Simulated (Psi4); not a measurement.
## Single-point calculation, with input and output: Ge2H6

- system: Ge2H6
- method: PBE/def2-SVP, RKS, dispersion D3(BJ) (Psi4 1.11)

The geometry comes from this level: PBE0-D4/def2-TZVP.

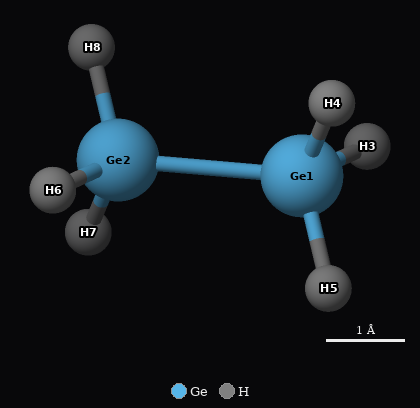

*The structure as given in the input (ball-and-stick view, seen at a tilt; atoms are numbered from 1 in the order of the input). Sticks mark near contacts.*

Bond lengths as drawn: Ge–Ge 2.42 Å and Ge–H 1.54 Å.

**Key numbers**

```csv
quantity,value
outcome,converged
total energy,−4156.431395 hartree
dispersion energy,−0.004831 hartree
basis functions,94
HOMO,−7.09 eV
LUMO,−0.17 eV
dipole moment,0.00 D
hardware,"1 thread of Intel Xeon (Granite Rapids), 64 GiB of memory available, shared host"
wall time,6 s
peak memory,0.61 GiB
```

**Input (run.py)**
```python
import psi4

psi4.set_memory(1600000000)
psi4.set_num_threads(1)
psi4.set_output_file('output.dat', False)

with open('ge2h6.xyz') as f:
    atoms = ''.join(f.readlines()[2:])
geom = psi4.geometry('0 1\n' + atoms + 'symmetry c1')

psi4.set_options({
    'basis': 'def2-SVP',
})

result, w = psi4.energy('pbe-d3bj', return_wfn=True)
print(f'pbe-d3bj energy: {result:.10f} Eh')
```

**File ge2h6.xyz**
```
8
Ge2H6
Ge    -0.569150     0.281910    -1.029950
Ge     0.569150    -0.281910     1.029950
H     -0.360530    -0.825230    -2.075830
H     -2.077470     0.442320    -0.780090
H     -0.023210     1.601970    -1.597890
H      0.367430     0.829100     2.073090
H      2.076310    -0.450460     0.778490
H      0.017470    -1.597700     1.602230
```

Command:
```bash
python run.py
```

**The program's output**
```
Psi4 1.11 release

   => Loading Basis Set <=

    Name: DEF2-SVP
    Role: ORBITAL
    Keyword: BASIS

   => PBE-D3(BJ): Empirical Dispersion <=

        s6 =       1.000000
        s8 =       0.787500
        a1 =       0.428900
        a2 =       4.440700

         ---------------------------------------------------------
                                   SCF
                              RKS Reference
                        1 Threads,   1525 MiB Core
         ---------------------------------------------------------

  ==> Geometry <==

    Molecular point group: c1
    Full point group: C1

    Geometry (in Angstrom), charge = 0, multiplicity = 1:

       Center              X                  Y                   Z               Mass
    ------------   -----------------  -----------------  -----------------  -----------------
         GE          -0.569150000000     0.281910000000    -1.029950000000    73.921177761000
         GE           0.569150000000    -0.281910000000     1.029950000000    73.921177761000
         H           -0.360530000000    -0.825230000000    -2.075830000000     1.007825032230
         H           -2.077470000000     0.442320000000    -0.780090000000     1.007825032230
         H           -0.023210000000     1.601970000000    -1.597890000000     1.007825032230
         H            0.367430000000     0.829100000000     2.073090000000     1.007825032230
         H            2.076310000000    -0.450460000000     0.778490000000     1.007825032230
         H            0.017470000000    -1.597700000000     1.602230000000     1.007825032230

  Running in c1 symmetry.

  Rotational constants: A =      1.34167  B =      0.06991  C =      0.06991 [cm^-1]
  Rotational constants: A =  40222.39073  B =   2095.70757  C =   2095.70726 [MHz]
  Nuclear repulsion =  323.373940276510041

  Charge       = 0
  Multiplicity = 1
  Electrons    = 70
  Nalpha       = 35
  Nbeta        = 35

  ==> Algorithm <==

  SCF Algorithm Type is DF.
  DIIS enabled.
  MOM disabled.
  Fractional occupation disabled.
  Guess Type is SAD.
  Energy threshold   = 1.00e-06
  Density threshold  = 1.00e-06
  Integral threshold = 1.00e-12

  ==> Primary Basis <==

  Basis Set: DEF2-SVP
    Blend: DEF2-SVP
    Number of shells: 42
    Number of basis functions: 94
    Number of Cartesian functions: 100
    Spherical Harmonics?: true
    Max angular momentum: 2

  ==> DFT Potential <==

   => LibXC <=

    Version 7.1.2

   => Composite Functional: PBE-D3BJ2B <=

    PBE GGA Exchange-Correlation Functional

    Deriv               =              1
    GGA                 =           TRUE
    Meta                =          FALSE

    Exchange Hybrid     =          FALSE
    MP2 Hybrid          =          FALSE

   => Exchange Functionals <=

    1.0000     XC_GGA_X_PBE

   => Correlation Functionals <=

    1.0000     XC_GGA_C_PBE

   => LibXC Density Thresholds  <==

    XC_GGA_C_PBE:  1.00E-12
    XC_GGA_X_PBE:  1.00E-15

   => Molecular Quadrature <=

    Radial Scheme          =       TREUTLER
    Pruning Scheme         =           NONE
    Nuclear Scheme         =       TREUTLER

    Blocking Scheme        =         OCTREE
    BS radius alpha        =              1
    Pruning alpha          =              1
    Radial Points          =             75
    Spherical Points       =            302
    Total Points           =         173083
    Total Blocks           =           1342
    Max Points             =            256
    Max Functions          =             89
    Weights Tolerance      =       1.00E-15

   => Loading Basis Set <=

    Name: (DEF2-SVP AUX)
    Role: JKFIT
    Keyword: DF_BASIS_SCF

  ==> Integral Setup <==

  DFHelper Memory: AOs need 0.046 GiB; user supplied 0.789 GiB.
  SCF_SUBTYPE=INCORE selected. In-core MEM_DF algorithm will be used.
  Using in-core AOs.

  ==> MemDFJK: Density-Fitted J/K Matrices <==

    J tasked:                   Yes
    K tasked:                    No
    wK tasked:                   No
    Memory [MiB]:               808
    Algorithm:                 Core
    Schwarz Cutoff:           1E-12
    Mask sparsity (%):       2.5577
    Fitting Condition:        1E-10

   => Auxiliary Basis Set <=

  Basis Set: (DEF2-SVP AUX)
    Blend: DEF2-UNIVERSAL-JKFIT
    Number of shells: 156
    Number of basis functions: 640
    Number of Cartesian functions: 862
    Spherical Harmonics?: true
    Max angular momentum: 5

  Cached 100.0% of DFT collocation blocks in 0.328 [GiB].

  Minimum eigenvalue in the overlap matrix is 4.4855740470E-03.
  Reciprocal condition number of the overlap matrix is 1.0185112116E-03.
    Using symmetric orthogonalization.

  ==> Pre-Iterations <==

  SCF Guess: Superposition of Atomic Densities via on-the-fly atomic UHF (no occupation information).

   -------------------------
    Irrep   Nso     Nmo
   -------------------------
     A         94      94
   -------------------------
    Total      94      94
   -------------------------

  ==> Iterations <==

                           Total Energy        Delta E     RMS |[F,P]|

   @DF-RKS iter SAD: -4150.35525263971522   -4.15036e+03   0.00000e+00
   @DF-RKS iter   1: -4153.44369268862829   -3.08844e+00   3.71548e-02 DIIS/ADIIS
   @DF-RKS iter   2: -4134.96307378549409    1.84806e+01   1.21027e-01 ADIIS
   @DF-RKS iter   3: -4155.37236802558436   -2.04093e+01   2.52903e-02 DIIS/ADIIS
   @DF-RKS iter   4: -4156.42931687867804   -1.05695e+00   6.68931e-04 DIIS/ADIIS
   @DF-RKS iter   5: -4156.43016303344666   -8.46155e-04   4.18016e-04 DIIS/ADIIS
   @DF-RKS iter   6: -4156.43138777606327   -1.22474e-03   3.09468e-05 DIIS
   @DF-RKS iter   7: -4156.43139494902880   -7.17297e-06   3.61101e-06 DIIS
   @DF-RKS iter   8: -4156.43139504683313   -9.78043e-08   5.36089e-07 DIIS
  Energy and wave function converged.

  ==> Post-Iterations <==

   Electrons on quadrature grid:
      Ntotal   =   69.9999923810 ; deviation = -7.619e-06

    Orbital Energies [Eh]
    ---------------------

    Doubly Occupied:

       1A   -397.015229     2A   -397.015216     3A    -49.149315
       4A    -49.149295     5A    -43.776183     6A    -43.776038
       7A    -43.775795     8A    -43.775795     9A    -43.775794
      10A    -43.775794    11A     -5.968502    12A     -5.968486
      13A     -4.186436    14A     -4.186091    15A     -4.185439
      16A     -4.185439    17A     -4.185416    18A     -4.185416
      19A     -1.095286    20A     -1.092716    21A     -1.092715
      22A     -1.091320    23A     -1.091313    24A     -1.089735
      25A     -1.089727    26A     -1.088221    27A     -1.088219
      28A     -1.086553    29A     -0.530856    30A     -0.471052
      31A     -0.318580    32A     -0.318580    33A     -0.294168
      34A     -0.294167    35A     -0.260432

    Virtual:

      36A     -0.006132    37A      0.001137    38A      0.001141
      39A      0.025509    40A      0.046135    41A      0.051554
      42A      0.051560    43A      0.171479    44A      0.250396
      45A      0.250398    46A      0.254614    47A      0.259872
      48A      0.279703    49A      0.279704    50A      0.289954
      51A      0.289957    52A      0.395171    53A      0.435058
      54A      0.435060    55A      0.452797    56A      0.452803
      57A      0.497278    58A      0.497281    59A      0.502906
      60A      0.515701    61A      0.667616    62A      0.770594
      63A      0.770597    64A      0.868371    65A      0.868373
      66A      0.921975    67A      1.304787    68A      1.304788
      69A      1.387169    70A      1.387182    71A      1.469526
      72A      1.469529    73A      1.562079    74A      1.563898
      75A      1.659896    76A      1.659900    77A      1.676260
      78A      1.676269    79A      1.790388    80A      1.790393
      81A      1.819172    82A      1.826254    83A      1.929444
      84A      1.929445    85A      2.332515    86A      2.332521
      87A      2.439573    88A      2.439580    89A      2.456077
      90A      2.618850    91A      2.618865    92A      2.621518
      93A      2.621529    94A      2.625227

    Final Occupation by Irrep:
              A
    DOCC [    35 ]
    NA   [    35 ]
    NB   [    35 ]

  @DF-RKS Final Energy: -4156.43139504683313

   => Energetics <=

    Nuclear Repulsion Energy =            323.3739402765100408
    One-Electron Energy =               -6437.1662043965734483
    Two-Electron Energy =                2116.9444940977136866
    DFT Exchange-Correlation Energy =    -159.5787936697007865
    Empirical Dispersion Energy =          -0.0048313547834758
    VV10 Nonlocal Energy =                  0.0000000000000000
    Total Energy =                      -4156.4313950468331313

Computation Completed

Properties will be evaluated at   0.000000,   0.000000,   0.000000 [a0]

Properties computed using the SCF density matrix

 Multipole Moments:

 ------------------------------------------------------------------------------------
     Multipole            Electronic (a.u.)      Nuclear  (a.u.)        Total (a.u.)
 ------------------------------------------------------------------------------------

 L = 1.  Multiply by 2.5417464519 to convert [e a0] to [Debye]
 Dipole X            :          0.0000030            0.0000000            0.0000030
 Dipole Y            :         -0.0000030            0.0000000           -0.0000030
 Dipole Z            :         -0.0000021            0.0000000           -0.0000021
 Magnitude           :                                                    0.0000047

 ------------------------------------------------------------------------------------

	total time  =          5 seconds =       0.08 minutes
```

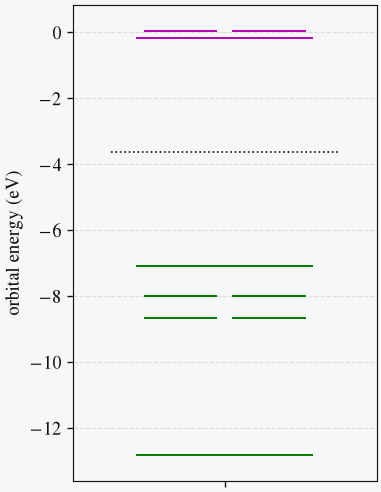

*Orbital energies near the frontier; the dotted line parts filled from empty levels, and levels within 0.02 eV of each other stand side by side.*

Highest filled −7.09 eV, lowest empty −0.17 eV, 6.92 eV apart.
